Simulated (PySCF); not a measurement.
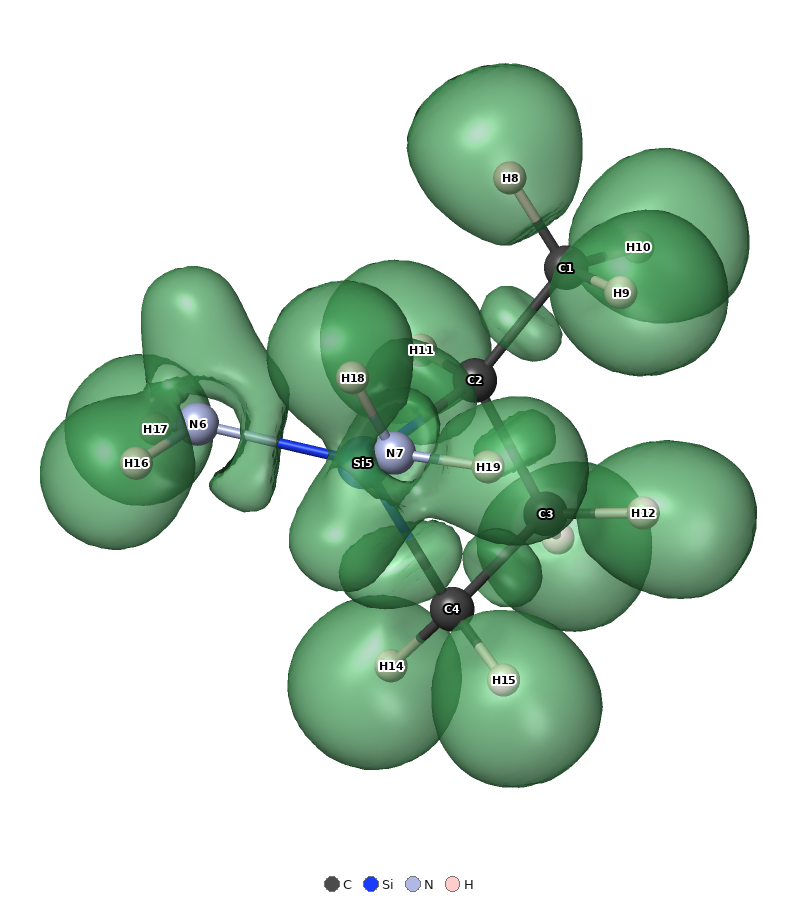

Figure. C4H12N2Si (SMILES C[C@H]1CC[Si]1(N)N). Isosurface of the electron localisation function at 0.8 (green), seen at a tilt. Only the valence region is drawn (cores and ρ < 0.01 e/Å³ removed).

Geometry: GFN2-xTB.

Level of theory: PBE0/pcSseg-1, SCF density, gas phase, non-relativistic in PySCF.

Input

```
{"job": {"kind": "nmr", "xc": "PBE0", "basis": "pcSseg-1"}, "charge": 0, "multiplicity": 1}
C     -1.417490     1.555265     0.501182
C     -0.939629     0.112173     0.467931
C     -1.309977    -0.654967    -0.820842
C      0.026587    -1.361088    -1.124426
Si     0.919138    -0.273999     0.172688
N      1.769751    -0.828919     1.567874
N      2.007393     0.848907    -0.558271
H     -1.094428     2.044479     1.417904
H     -1.014192     2.113250    -0.342322
H     -2.505359     1.605295     0.451522
H     -1.349761    -0.400915     1.340743
H     -1.563221     0.046317    -1.615932
H     -2.148017    -1.340482    -0.697162
H     -0.012624    -2.418697    -0.870054
H      0.328300    -1.293478    -2.166633
H      2.752411    -1.016995     1.459017
H      1.342147    -1.545498     2.130307
H      2.508848     1.472292     0.053172
H      1.690319     1.346312    -1.374161
```

Command:

```sh
OMP_NUM_THREADS=1 python probes_run.py task.json out
```

Where are the electrons localised?

The ELF exceeds this value in three regions between bonded C–C atoms (shared pairs), two regions between bonded C–Si atoms (shared pairs), eight regions around hydrogen nuclei and two joined regions spread over several atoms (H, N), in which their bonds and any lone pairs are merged. Along the contacts the grid gives the following. C–C (1.52 Å): the ELF peaks at about 0.95 between the atoms; a shared electron pair. Si–N (1.73 Å): the ELF peaks at about 0.90 between the atoms: a polar covalent bond.

Run time: the PBE0/pcSseg-1 NMR shielding run behind this (19 atoms in its input) needed 1.9 min (wall time) on one thread of Intel Xeon at 2.5 GHz, with a peak memory of 0.88 GiB. The host was shared with other jobs.
